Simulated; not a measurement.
## Run report: GeHCl$_{3}$ (charge +1), geometry relaxation

- system: GeHCl$_{3}$, charge +1, multiplicity 2
- method: HF/STO-3G, UHF

The geometry was optimised with HF/STO-3G. Figures and captions count atoms from 1; the log counts them from 0 in places.

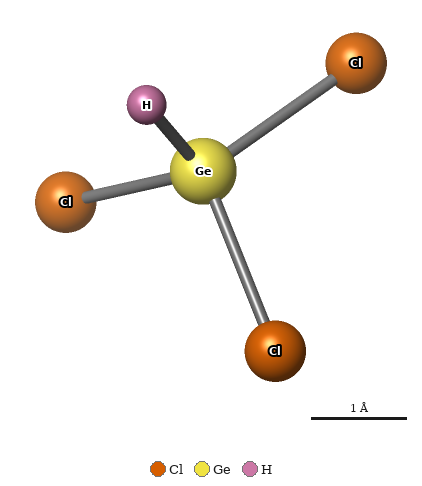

Figure 1. The structure as given in the input (ball-and-stick view, seen at a tilt). Sticks mark near contacts. Bond lengths as drawn: Cl–Ge 2.13 Å and Ge–H 1.44 Å.

**Results in brief**

```tsv
quantity	value
outcome	converged
total energy	−3415.902615 hartree
basis functions	46
largest force	0.005 eV/Å
⟨S²⟩	0.752
SCF solution under orbital rotations	stable
hardware	1 thread of Arm Neoverse V1, 112 GiB of memory available, shared host
wall time	24 s
peak memory	0.15 GiB
```

**Input file**
```yaml
crystal:
  periodic: [false, false, false]
  atoms:
    - {symbol: Cl, position_ang: [-1.171131, 0.000032, 1.709167]}
    - {symbol: Ge, position_ang: [0.114348, 0.104219, 0.008111]}
    - {symbol: Cl, position_ang: [1.133503, -1.761585, -0.184241]}
    - {symbol: Cl, position_ang: [-1.088109, 0.400019, -1.730711]}
    - {symbol: H, position_ang: [1.061490, 1.183815, 0.156474]}
basis:
  gaussian:
    orbitals: STO-3G
total_charge: 1
magnetization:
  spin_polarized: true
  initial_magnetization: 1
hamiltonian:
  xc: hf
relax: {}
```

Launch command:
```bash
dft run job.yaml --threads 1 --pin off --max-ram 3480MiB --events-out events.jsonl --progress --plain --runs-dir runs
```

**The program's output**
```
The last accepted step is kept in runs//last_step.txt (removed where the run ends without a failure and the disk answers)
Functional definition: HF
  name "HF"
  exchange = exact_x
  correlation = 0
543 factors; integrals over basis functions are off by at most 6.6e-6 eV
mean field evaluation 1: about -92944.8314 eV, gradient 2.0e1 eV
mean field evaluation 2: about -92944.8526 eV, gradient 2.0e1 eV
mean field evaluation 4: about -92949.6840 eV, gradient 1.4e0 eV
mean field evaluation 8: about -92949.7515 eV, gradient 1.2e-1 eV
mean field evaluation 16: about -92949.7514 eV, gradient 8.3e-4 eV
mean field evaluation 32: about -92950.4944 eV, gradient 2.8e-8 eV
mean field evaluation 64: about -92950.4621 eV, gradient 3.0e-2 eV
mean field evaluation 96: about -92946.3934 eV, gradient 8.7e0 eV
mean field evaluation 128: about -92950.0186 eV, gradient 5.9e-1 eV
mean field evaluation 160: about -92949.3218 eV, gradient 4.7e-1 eV
mean field evaluation 192: about -92950.4802 eV, gradient 3.3e-2 eV
mean field evaluation 224: about -92950.4836 eV, gradient 3.2e-1 eV
mean field evaluation 256: about -92950.1412 eV, gradient 1.2e-1 eV
mean field evaluation 288: about -92949.7514 eV, gradient 1.7e-5 eV
mean field evaluation 320: about -92950.4805 eV, gradient 3.2e-2 eV
mean field evaluation 352: about -92949.2391 eV, gradient 2.5e0 eV
mean field evaluation 384: about -92949.7584 eV, gradient 5.2e-1 eV
mean field -92950.49445511 eV, -3415.8676671171 hartree, gradient 2.9e-6 eV, S^2 0.751880; 9 other end points of the search recorded, 0 dependent functions left out
the calculation of the forces begins
reference -92950.49445511 eV, -3415.8676671171 hartree; 42, 41 occupied and 4, 5 virtual orbitals, 543 factors
relax step   1: F+E_penalty+E_count = -92950.49445511 eV  Δ(F+E_penalty+E_count) = +0.000e0 eV  max|allowed force component| = 4.883e0 eV/Å  Δτ_max = 0.0000 Å  (712 SCF iters, accepted)
these checks for a lower state are left out or cut short: starts, cluster_reference, orbital_swaps, neighbouring_geometries, increment
543 factors; integrals over basis functions are off by at most 7.0e-6 eV
mean field evaluation 416: about -92951.2326 eV, gradient 1.8e-1 eV
mean field -92951.29167854 eV, -3415.8969645379 hartree, gradient 3.3e-8 eV, S^2 0.751585; 1 other end points of the search recorded, 0 dependent functions left out
the calculation of the forces begins
reference -92951.29167854 eV, -3415.8969645379 hartree; 42, 41 occupied and 4, 5 virtual orbitals, 543 factors
relax step   2: F+E_penalty+E_count = -92951.29167854 eV  Δ(F+E_penalty+E_count) = -7.972e-1 eV  max|allowed force component| = 1.515e0 eV/Å  Δτ_max = 0.1992 Å  (127 SCF iters, accepted)
these checks for a lower state are left out or cut short: starts, cluster_reference, orbital_swaps, neighbouring_geometries, increment
543 factors; integrals over basis functions are off by at most 7.2e-6 eV
mean field -92951.43522947 eV, -3415.9022399372 hartree, gradient 6.8e-6 eV, S^2 0.751653; 0 other end points of the search recorded, 0 dependent functions left out
the calculation of the forces begins
reference -92951.43522947 eV, -3415.9022399372 hartree; 42, 41 occupied and 4, 5 virtual orbitals, 543 factors
relax step   3: F+E_penalty+E_count = -92951.43522947 eV  Δ(F+E_penalty+E_count) = -1.436e-1 eV  max|allowed force component| = 4.107e-1 eV/Å  Δτ_max = 0.0718 Å  (40 SCF iters, accepted)
these checks for a lower state are left out or cut short: starts, cluster_reference, orbital_swaps, neighbouring_geometries, increment
543 factors; integrals over basis functions are off by at most 7.3e-6 eV
mean field -92951.44522730 eV, -3415.9026073507 hartree, gradient 9.2e-6 eV, S^2 0.751654; 0 other end points of the search recorded, 0 dependent functions left out
the calculation of the forces begins
reference -92951.44522730 eV, -3415.9026073507 hartree; 42, 41 occupied and 4, 5 virtual orbitals, 543 factors
relax step   4: F+E_penalty+E_count = -92951.44522730 eV  Δ(F+E_penalty+E_count) = -9.998e-3 eV  max|allowed force component| = 5.375e-2 eV/Å  Δτ_max = 0.0302 Å  (38 SCF iters, accepted)
these checks for a lower state are left out or cut short: starts, cluster_reference, orbital_swaps, neighbouring_geometries, increment
543 factors; integrals over basis functions are off by at most 7.3e-6 eV
mean field -92951.44544599 eV, -3415.9026153877 hartree, gradient 1.3e-8 eV, S^2 0.751652; 0 other end points of the search recorded, 0 dependent functions left out
the calculation of the forces begins
reference -92951.44544599 eV, -3415.9026153877 hartree; 42, 41 occupied and 4, 5 virtual orbitals, 543 factors
relax step   5: F+E_penalty+E_count = -92951.44544599 eV  Δ(F+E_penalty+E_count) = -2.187e-4 eV  max|allowed force component| = 4.277e-3 eV/Å  Δτ_max = 0.0049 Å  (71 SCF iters, accepted)
543 factors; integrals over basis functions are off by at most 7.3e-6 eV
mean field evaluation 448: about -92951.4128 eV, gradient 4.6e-2 eV
mean field evaluation 480: about -92951.4397 eV, gradient 1.2e-2 eV
mean field evaluation 512: about -92951.4433 eV, gradient 1.8e-1 eV
mean field evaluation 544: about -92951.4319 eV, gradient 2.8e-1 eV
mean field evaluation 576: about -92947.8385 eV, gradient 5.1e0 eV
mean field evaluation 608: about -92951.4454 eV, gradient 1.2e-4 eV
```

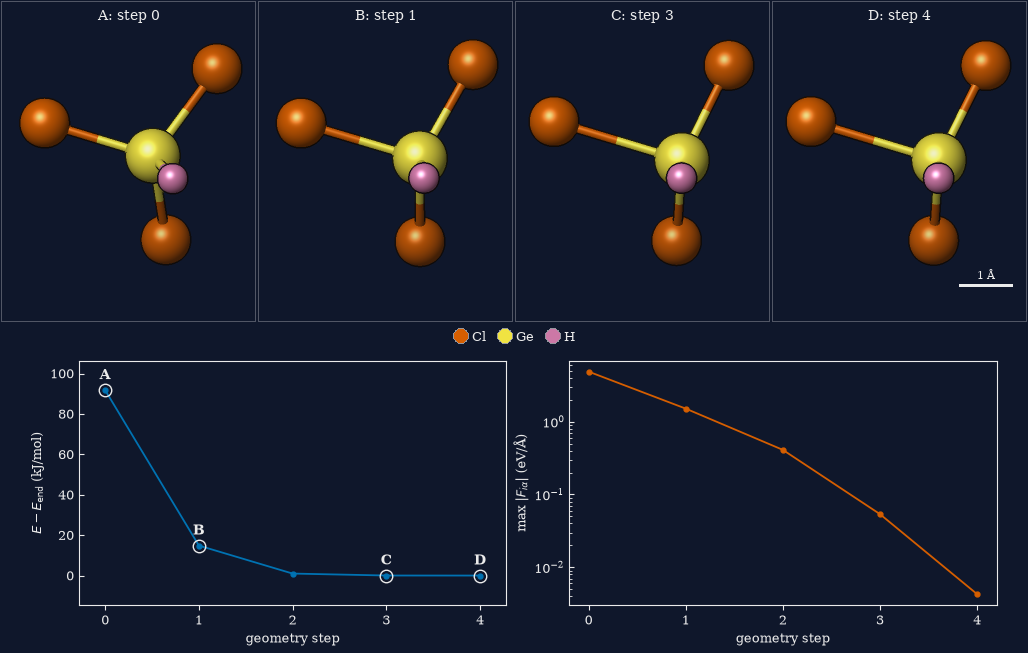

Figure 2. Frames of the relaxation (ball-and-stick view, seen at a tilt) above the curves, on which the letters mark them (the first geometry is step 0 here and step 1 in the log).

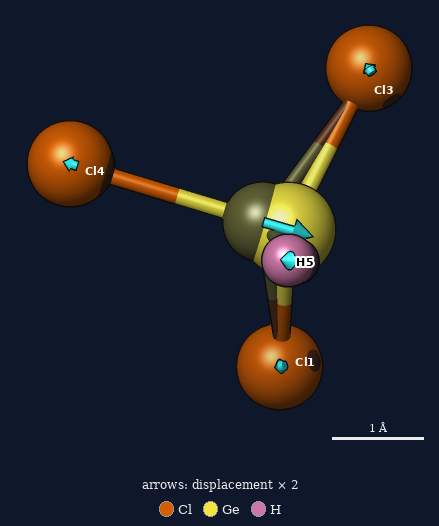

Figure 3. Start (faint) and end (solid) with the displacements as teal arrows, magnified 2 times (ball-and-stick view, seen at a tilt). The two geometries are laid on each other by the best rigid fit. The energy falls by 91.8 kJ/mol in 4 geometry steps. Largest force component: 4.9 eV/Å at the start, 0.0043 eV/Å at the end. The atom that moves furthest after the best rigid fit is Ge2 (0.30 Å). By element the largest moves are Ge 0.30 Å, H 0.12 Å, Cl 0.09 Å. Distances before and after: Ge2–Cl4 2.135 → 2.523 Å, Cl1–Ge2 2.135 → 2.094 Å, Ge2–H5 1.444 → 1.450 Å. Among the angles that change: Cl4–Ge2–H5 110.5° → 94.3°, Cl1–Ge2–Cl4 108.5° → 99.0°, Cl1–Ge2–H5 110.5° → 119.9°. (Atoms are counted from 1 in the order of the input.)

```
mean field -92951.44544599 eV, -3415.9026153877 hartree, gradient 7.4e-6 eV, S^2 0.751652; 5 other end points of the search recorded, 0 dependent functions left out
the calculation of the forces begins
reference -92951.44544599 eV, -3415.9026153877 hartree; 42, 41 occupied and 4, 5 virtual orbitals, 543 factors
Total energy: -92951.44544599 eV, -3415.9026153877 hartree
Atom 0 at    -1.244529    -0.003262     1.690530 Å, force    -0.001799     0.001195     0.004277 eV/Å
Atom 1 at     0.275722     0.053059     0.252125 Å, force    -0.002156     0.000592    -0.003174 eV/Å
Atom 2 at     1.109291    -1.802491    -0.243296 Å, force     0.003713    -0.003018    -0.000251 eV/Å
Atom 3 at    -1.139367     0.413334    -1.805496 Å, force    -0.000299     0.001306    -0.001579 eV/Å
Atom 4 at     1.048984     1.265860     0.064937 Å, force     0.000541    -0.000074     0.000727 eV/Å
Dipole moment:     0.157581     0.651148    -0.414023 e Å
```

**Trajectory as extended XYZ (Å, eV, eV/Å), 5 frames, from step=1 to step=5**
```
5
Properties=species:S:1:pos:R:3:forces:R:3 step=1 energy=-92950.49445
Cl   -1.1711    0.0000    1.7092   -0.1435   0.1062  -0.5665
Ge    0.1143    0.1042    0.0081    2.8074  -1.5759   4.8833
Cl    1.1335   -1.7616   -0.1842   -0.3566   0.2691  -0.3914
Cl   -1.0881    0.4000   -1.7307   -2.2054   0.6312  -3.2716
H     1.0615    1.1838    0.1565   -0.1019   0.5694  -0.6537
5
Properties=species:S:1:pos:R:3:forces:R:3 step=2 energy=-92951.29168
Cl   -1.2530    0.0035    1.7155    0.3135  -0.0146  -0.4736
Ge    0.2094    0.0497    0.1745    1.2009  -0.0574   1.5151
Cl    1.1310   -1.8189   -0.2431   -0.3184   0.4684   0.0455
Cl   -1.0826    0.4183   -1.7410   -0.7495   0.1712  -1.0715
H     1.0452    1.2738    0.0530   -0.4466  -0.5675  -0.0155
5
Properties=species:S:1:pos:R:3:forces:R:3 step=3 energy=-92951.43523
Cl   -1.2351   -0.0092    1.6917   -0.1463   0.0096   0.0837
Ge    0.2553    0.0504    0.2297    0.4107   0.3298   0.1930
Cl    1.1072   -1.7996   -0.2327    0.0506  -0.1409  -0.0780
Cl   -1.1283    0.4161   -1.7946   -0.1358   0.0278  -0.1912
H     1.0511    1.2688    0.0648   -0.1792  -0.2264  -0.0075
5
Properties=species:S:1:pos:R:3:forces:R:3 step=4 energy=-92951.44523
Cl   -1.2470   -0.0001    1.6934    0.0486  -0.0084  -0.0448
Ge    0.2750    0.0517    0.2525   -0.0192  -0.0426   0.0162
Cl    1.1132   -1.8042   -0.2457   -0.0326   0.0538   0.0220
Cl   -1.1386    0.4144   -1.8056    0.0000  -0.0029   0.0027
H     1.0475    1.2647    0.0642    0.0032   0.0001   0.0038
5
Properties=species:S:1:pos:R:3:forces:R:3 step=5 energy=-92951.44545
Cl   -1.2445   -0.0033    1.6905   -0.0018   0.0012   0.0043
Ge    0.2757    0.0531    0.2521   -0.0022   0.0006  -0.0032
Cl    1.1093   -1.8025   -0.2433    0.0037  -0.0030  -0.0003
Cl   -1.1394    0.4133   -1.8055   -0.0003   0.0013  -0.0016
H     1.0490    1.2659    0.0649    0.0005  -0.0001   0.0007
```

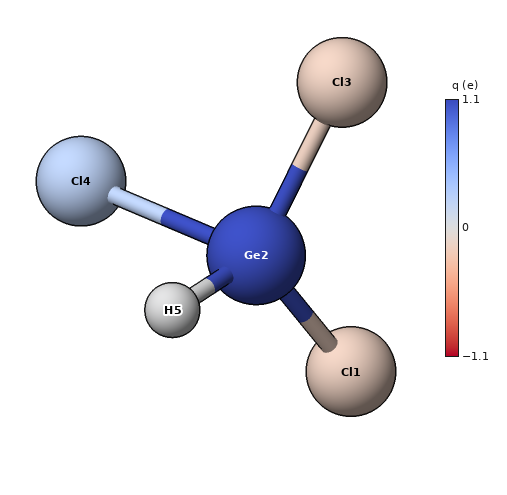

Figure 4. Mulliken charges, as the colour of each atom (ball-and-stick view, seen at a tilt; atoms are numbered from 1 in the order of the input; Mulliken charges depend strongly on the basis). By element: Cl −0.16 to +0.23, Ge +1.08 and H 0.00 e.
